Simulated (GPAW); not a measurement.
## puckered SnTe monolayer: simulated STM images

Wanted: filled- and empty-state images of puckered SnTe monolayer, with its work function.

Method: GPAW, PAW setups; layer in a repeated cell with vacuum, relaxation of atoms and in-plane cell, in the first sound run; inputs show where later runs differ, in GPAW 26.7.0.

### Step 1. Set-up

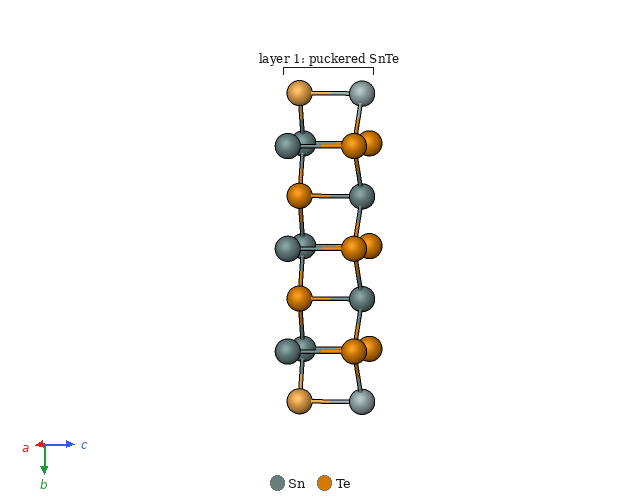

The starting structure, seen from the side, with the c axis across the page (tin teal, tellurium orange). 1×2×1 cells are drawn. Some periodic images of atoms are drawn too.

The cell holds 4 atoms: 2 Sn and 2 Te. Cell: a = 4.570 Å, b = 4.550 Å, c = 16.981 Å, α = 90.0°, β = 90.0°, γ = 90.0°. Vacuum lies along c.

### Step 2. Relaxing the atoms

The atoms are relaxed first, since the surface dipole, and with it the work function, follows the positions of the outer layers.

Contents of run.py:

```python
import json
import numpy as np
from ase import Atoms
from ase.filters import FrechetCellFilter
from ase.optimize import BFGS
from gpaw import GPAW, PW

slab = Atoms(
    ['Sn', 'Te', 'Te', 'Sn'],
    positions=[
        [0.27420, 0.00000, 7.00000],
        [2.01080, 2.27500, 7.10000],
        [4.29580, 0.00000, 9.88080],
        [2.55920, 2.27500, 9.98080]],
    cell=[[4.57, 0.0, 0.0], [0.0, 4.55, 0.0], [0.0, 0.0, 16.9808]],
    pbc=[True, True, True])

slab.calc = GPAW(mode=PW(600), xc='PBE', kpts={'size': (6, 6, 1), 'gamma': True},
                 occupations={'name': 'fermi-dirac', 'width': 0.05}, nbands='200%',
                 convergence={'density': 1e-05}, maxiter=200,
                 symmetry={'tolerance': 1e-3}, txt='slab.txt')
result = {}
# The in-plane cell is free; stress needs a cell that repeats along all three vectors
path = []
opt = BFGS(FrechetCellFilter(slab, mask=[1, 1, 0, 0, 0, 1]), maxstep=0.2)
opt.attach(lambda: path.append((slab.get_potential_energy(), slab.positions.tolist(), slab.get_forces().tolist())))
result['relaxed'] = bool(opt.run(fmax=0.02, steps=45))
result['path'] = path
result['cell'] = slab.cell.tolist()
print('in-plane lattice', slab.cell.cellpar().round(4)[[0, 1, 5]])
energy = slab.get_potential_energy()
fermi = slab.calc.get_fermi_level()
v = slab.calc.get_electrostatic_potential().mean((0, 1)) - fermi
n = slab.calc.get_pseudo_density().mean((0, 1))
L = slab.cell[2, 2]
z = np.arange(len(v)) * L / len(v)
low, high = slab.positions[:, 2].min(), slab.positions[:, 2].max()
below, above = np.interp([low - 4.8, high + 4.8], z, v)
slopes = [np.interp(x, z, np.gradient(v, z)) for x in (low - 4.8, high + 4.8)]
eps = np.array([[slab.calc.get_eigenvalues(k, s) for k in range(len(slab.calc.get_ibz_k_points()))]
                for s in range(slab.calc.get_number_of_spins())]) - fermi
top, bottom = eps[eps < 0].max(), eps[eps > 0].min()
dipole = slab.get_dipole_moment()[2]
print(f'energy {energy:.4f} eV, Fermi level {fermi:.4f} eV, dipole {dipole:.5f} e A')
print(f'potential 4.8 A off the faces, from the Fermi level: lower {below:.4f} eV, upper {above:.4f} eV')
print(f'slope of the potential there: lower {slopes[0]:.5f}, upper {slopes[1]:.5f} eV/A')
print(f'nearest levels on the mesh: {top:.4f} and {bottom:.4f} eV')
print('magnetic moment', round(slab.get_magnetic_moment(), 3))
result.update(energy=energy, fermi=fermi, dipole=dipole, below=below, above=above, slopes=slopes, edges=[top, bottom],
              z=z.tolist(), v=v.tolist(), n=n.tolist(), positions=slab.positions.tolist(),
              forces=slab.get_forces(apply_constraint=False).tolist(), moments=slab.get_magnetic_moments().tolist())
json.dump(result, open('result.json', 'w'))
```

Run with:

```bash
$ OMP_NUM_THREADS=1 OPENBLAS_NUM_THREADS=1 python run.py
```

The log of the run:

```text
Step          Energy          fmax
BFGS:    0      -15.070723        1.003091
BFGS:    1      -15.146012        0.846730
BFGS:    2      -15.329849        0.224782
BFGS:    3      -15.340570        0.228751
BFGS:    4      -15.344201        0.273588
BFGS:    5      -15.349081        0.293302
BFGS:    6      -15.358730        0.266539
BFGS:    7      -15.370463        0.207465
BFGS:    8      -15.378040        0.182604
BFGS:    9      -15.381621        0.184307
BFGS:   10      -15.384930        0.164838
BFGS:   11      -15.386962        0.159805
BFGS:   12      -15.389783        0.151987
BFGS:   13      -15.394397        0.118571
BFGS:   14      -15.396610        0.133736
BFGS:   15      -15.397813        0.128661
BFGS:   16      -15.399547        0.101960
BFGS:   17      -15.401294        0.091548
BFGS:   18      -15.402640        0.082672
BFGS:   19      -15.403398        0.052680
BFGS:   20      -15.403543        0.032936
BFGS:   21      -15.403574        0.030312
BFGS:   22      -15.403701        0.022602
BFGS:   23      -15.403878        0.019700
in-plane lattice [ 4.6255  4.525  90.    ]
energy -15.4039 eV, Fermi level -0.1872 eV, dipole -0.00047 e A
potential 4.8 A off the faces, from the Fermi level: lower 3.7889 eV, upper 3.7889 eV
slope of the potential there: lower -0.00018, upper 0.00017 eV/A
nearest levels on the mesh: -0.5970 and 0.6572 eV
magnetic moment 0.0
```

Elapsed: 40 min, on 1 thread of Arm Neoverse V2, shared host; peak memory 1 GiB.

Numbers from this step:

```yaml
dipole_along_the_normal: -4.71e-4 e·Å
levels_nearest_the_fermi_level_on_the_mesh: -0.5970, 0.6572 eV from the Fermi level
```

Table of electrostatic potential energy of an electron (without an applied field's), less the Fermi level, planar mean by z:

| z (Å) | electrostatic potential energy of an electron (without an applied field's), less the Fermi level, planar mean (eV) |
| --- | --- |
| 0 | 3.79 |
| 1 | 3.79 |
| 2 | 3.79 |
| 3 | 3.79 |
| 4 | 3.77 |
| 5 | 3.55 |
| 6 | 0.00365 |
| 7 | -19.4 |
| 8 | -0.940 |
| 9 | -1.14 |
| 10 | -19.4 |
| 11 | 0.183 |
| 12 | 3.56 |
| 13 | 3.78 |
| 14 | 3.79 |
| 15 | 3.79 |
| 16 | 3.79 |

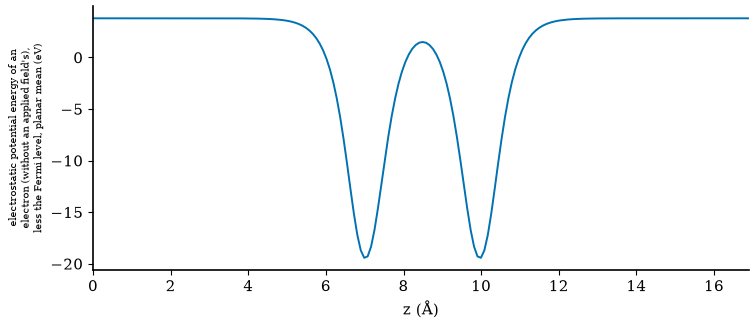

Electrostatic potential energy of an electron (without an applied field's), less the Fermi level, planar mean against z.

Table of pseudo valence density, planar mean by z:

| z (Å) | pseudo valence density, planar mean (e/Å³) |
| --- | --- |
| 2 | 2.8e-6 |
| 4 | 6.5e-4 |
| 6 | 0.140 |
| 8 | 0.168 |
| 10 | 0.644 |
| 12 | 0.00993 |
| 14 | 3.8e-5 |

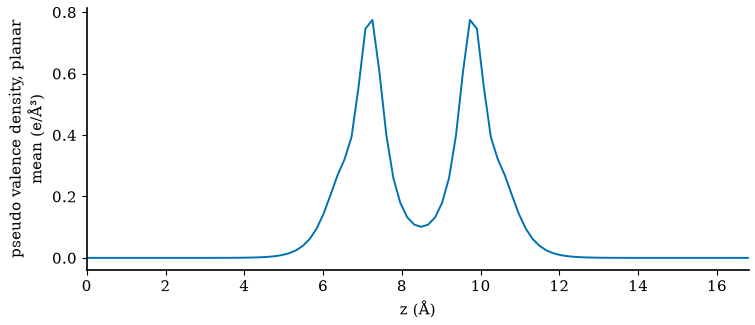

Pseudo valence density, planar mean, plotted against z.

The relaxation lowered the energy of the cell by 0.333 eV (energies extrapolated to zero smearing; the optimiser's log prints free energies). The largest force left on a free atom is 0.020 eV/Å.

### Step 3. The slab's potential

With the geometry fixed, the planar mean of the potential gives the vacuum level on each side.

This step: GPAW, PAW setups; slab in vacuum (GPAW 26.7.0).

The cell differs from the one that the last finished run ended in (c 16.981 → 17.156 Å).

Contents of run.py:

```python
import json
import numpy as np
from ase import Atoms
from ase.dft.stm import STM
from gpaw import GPAW, PW

slab = Atoms(
    ['Sn', 'Te', 'Te', 'Sn'],
    positions=[
        [0.10185, 0.00000, 7.23149],
        [2.21097, 2.26252, 7.00000],
        [4.52375, 0.00000, 10.15580],
        [2.41466, 2.26252, 9.92426]],
    cell=[[4.62549, -0.0, 0.0], [0.0, 4.52505, 0.0], [0.0, 0.0, 17.1558]],
    pbc=[True, True, False])

slab.calc = GPAW(mode=PW(400), xc='PBE', kpts={'size': (6, 6, 1), 'gamma': True},
                 occupations={'name': 'fermi-dirac', 'width': 0.05}, nbands='200%',
                 convergence={'density': 1e-05}, maxiter=200,
                 poissonsolver={'dipolelayer': 'xy'},
                 symmetry={'tolerance': 1e-3}, txt='slab.txt')
result = {}
energy = slab.get_potential_energy()
fermi = slab.calc.get_fermi_level()
v = slab.calc.get_electrostatic_potential().mean((0, 1)) - fermi
n = slab.calc.get_pseudo_density().mean((0, 1))
L = slab.cell[2, 2]
z = np.arange(len(v)) * L / len(v)
low, high = slab.positions[:, 2].min(), slab.positions[:, 2].max()
below, above = np.interp([low - 4.8, high + 4.8], z, v)
slopes = [np.interp(x, z, np.gradient(v, z)) for x in (low - 4.8, high + 4.8)]
eps = np.array([[slab.calc.get_eigenvalues(k, s) for k in range(len(slab.calc.get_ibz_k_points()))]
                for s in range(slab.calc.get_number_of_spins())]) - fermi
top, bottom = eps[eps < 0].max(), eps[eps > 0].min()
dipole = slab.get_dipole_moment()[2]
print(f'energy {energy:.4f} eV, Fermi level {fermi:.4f} eV, dipole {dipole:.5f} e A')
print(f'potential 4.8 A off the faces, from the Fermi level: lower {below:.4f} eV, upper {above:.4f} eV')
print(f'slope of the potential there: lower {slopes[0]:.5f}, upper {slopes[1]:.5f} eV/A')
print(f'nearest levels on the mesh: {top:.4f} and {bottom:.4f} eV')
print('magnetic moment', round(slab.get_magnetic_moment(), 3))
result.update(energy=energy, fermi=fermi, dipole=dipole, below=below, above=above, slopes=slopes, edges=[top, bottom],
              z=z.tolist(), v=v.tolist(), n=n.tolist(), positions=slab.positions.tolist(),
              forces=slab.get_forces(apply_constraint=False).tolist(), moments=slab.get_magnetic_moments().tolist())

# Images need the states of the whole zone, up to time reversal
slab.calc = slab.calc.fixed_density(symmetry={'point_group': False}, txt='states.txt', nbands='290%',
                                    convergence={'bands': 'CBM+1.3'})
stm = STM(slab)
result['stm'] = []
for bias in [-1.0, 1.0]:
    height = high + 3.0
    current = stm.get_averaged_current(bias, height)
    x, y, h = stm.scan(bias, current)
    i, f = divmod(height / L * stm.ldos.shape[2], 1)
    I = abs((1 - f) * stm.ldos[:, :, int(i)] + f * stm.ldos[:, :, int(i) + 1])
    print(f'bias {bias} V: mean current at 3.0 A {current:.4e}, corrugation {np.ptp(h):.4f} A')
    result['stm'].append(dict(bias=bias, current=current, h=(h - high).tolist(), I=I.tolist()))
json.dump(result, open('result.json', 'w'))
```

The log of the run:

```text
energy -15.1398 eV, Fermi level -0.2235 eV, dipole -0.00047 e A
potential 4.8 A off the faces, from the Fermi level: lower 3.7892 eV, upper 3.7892 eV
slope of the potential there: lower -0.00026, upper 0.00026 eV/A
nearest levels on the mesh: -0.5977 and 0.6578 eV
magnetic moment 0.0
bias -1.0 V: mean current at 3.0 A 1.5611e-05, corrugation 0.5928 A
bias 1.0 V: mean current at 3.0 A 3.1548e-04, corrugation 0.4941 A
```

It took 2.4 min on 1 thread; peak memory 0.48 GiB.

This step gave:

```
dipole along the normal                    : -4.68e-4 e·Å
levels nearest the Fermi level on the mesh : -0.5977, 0.6578 eV from the Fermi level
upper work function                        : 3.789 eV
lower work function                        : 3.789 eV
corrugation -1                             : 0.5928 Å
corrugation 1                              : 0.4941 Å
upper ionisation energy                    : 4.387 eV
```

Electrostatic potential energy of an electron (without an applied field's), less the Fermi level, planar mean against z:

| z (Å) | electrostatic potential energy of an electron (without an applied field's), less the Fermi level, planar mean (eV) |
| --- | --- |
| 0 | 3.79 |
| 2 | 3.79 |
| 4 | 3.78 |
| 6 | 0.799 |
| 8 | -2.01 |
| 10 | -19.2 |
| 12 | 3.50 |
| 14 | 3.79 |
| 16 | 3.79 |

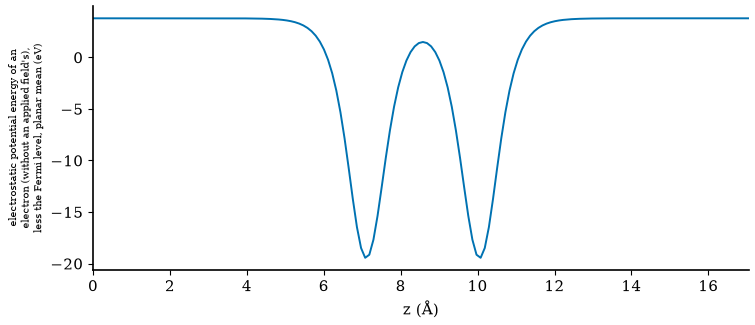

Electrostatic potential energy of an electron (without an applied field's), less the Fermi level, planar mean against z.

The pseudo valence density, planar mean by z:

| z (Å) | pseudo valence density, planar mean (e/Å³) |
| --- | --- |
| 2 | 2.1e-6 |
| 4 | 5.1e-4 |
| 6 | 0.115 |
| 8 | 0.202 |
| 10 | 0.709 |
| 12 | 0.0126 |
| 14 | 4.9e-5 |

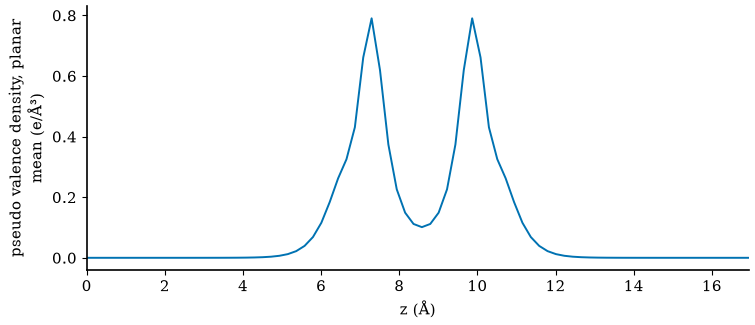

Pseudo valence density, planar mean against z.

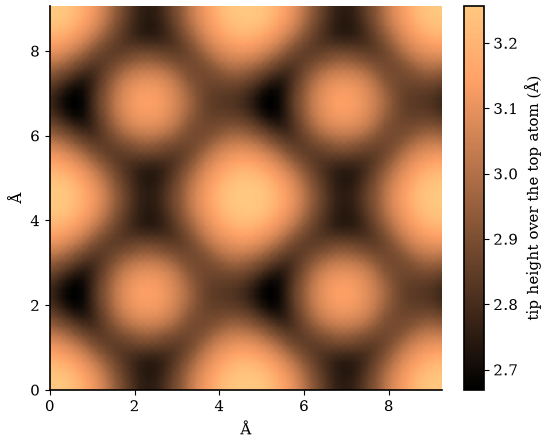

Tip height over the top atom over a1 and a2. Sample bias -1 V, constant current at the mean current 3.0 Å over the top atom. The cell is repeated, with its origin at the lower left corner.

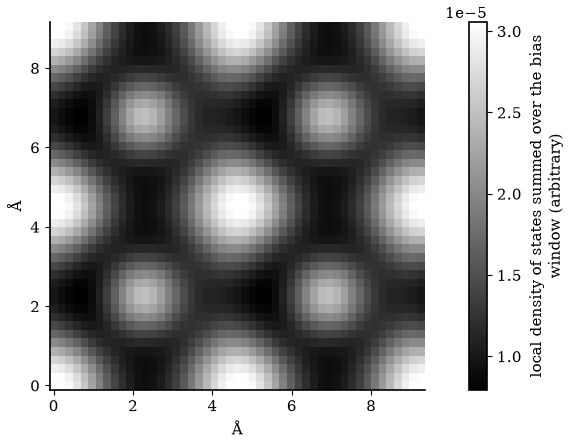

Local density of states summed over the bias window over a1 and a2. Sample bias -1 V, constant height 3.0 Å over the top atom. The cell is repeated, with its origin at the lower left corner.

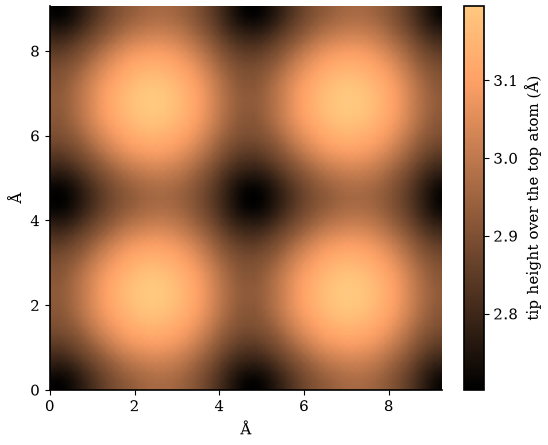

Tip height over the top atom over a1 and a2. Sample bias 1 V, constant current at the mean current 3.0 Å over the top atom. The cell is repeated, with its origin at the lower left corner.

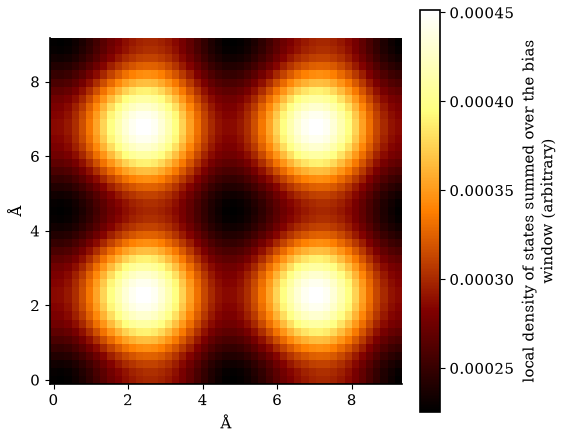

Local density of states summed over the bias window over a1 and a2. Sample bias 1 V, constant height 3.0 Å over the top atom. The cell is repeated, with its origin at the lower left corner.

The layer is gapped, so the Fermi level lies somewhere inside the gap, set by smearing and numerics, and these work functions are no property of the material; the band edges below the vacuum level are. The potential is flat to 2.6e-4 eV/Å where it is read, so the vacuum is wide enough.

### Step 4. Results

```
work function, both faces (Fermi level placed in the gap by the smearing)        : 3.79 eV
ionisation energy from the upper face (highest filled level on the mesh)         : 4.39 eV
electron affinity from the upper face (lowest empty Kohn-Sham level on the mesh) : 3.13 eV
dipole along the normal                                                          : -4.7e-4 e Å, near the numerical noise
corrugation at -1 V                                                              : 0.593 Å
corrugation at 1 V                                                               : 0.494 Å
```

What this shows: The corrugation at constant current is largest at -1 V, where the tip height varies by 0.59 Å over the cell. Negative sample bias images filled states, positive bias empty ones. The levels nearest the Fermi level on the mesh lie 1.26 eV apart, so the slab is gapped there: the smearing puts the Fermi level inside the gap, and from either face the ionisation energy is the work function plus 0.60 eV. Both are Kohn-Sham levels on the mesh, and semilocal gaps are too small, so the affinity tends to come out too large and the ionisation energy too small. The images are of Tersoff-Hamann type: an s-wave tip, no tip-sample forces, heights closer than in a microscope. With elements this heavy, spin-orbit coupling can move band edges by tenths of an eV. Biases count from a Fermi level whose place in the gap is arbitrary, so only their reach past the band edges has a meaning. The small printed dipole stands for a step of 4.1 meV from the lower to the upper face, and the probes find 0.018 meV; values this small are near the numerical noise of both. The layer's cell and atoms come from the relaxation; spin-orbit coupling and temperature are left out.

[Logs are printed without paths, hosts, clocks, repeated set-up lines and the standing remarks that a program may print on its own settings, such as how far it seeks lower states.]

[Hosts, paths, dates, database ids (printed as entryN), source tags and the programs' standing remarks are cut or masked in the printed files.]
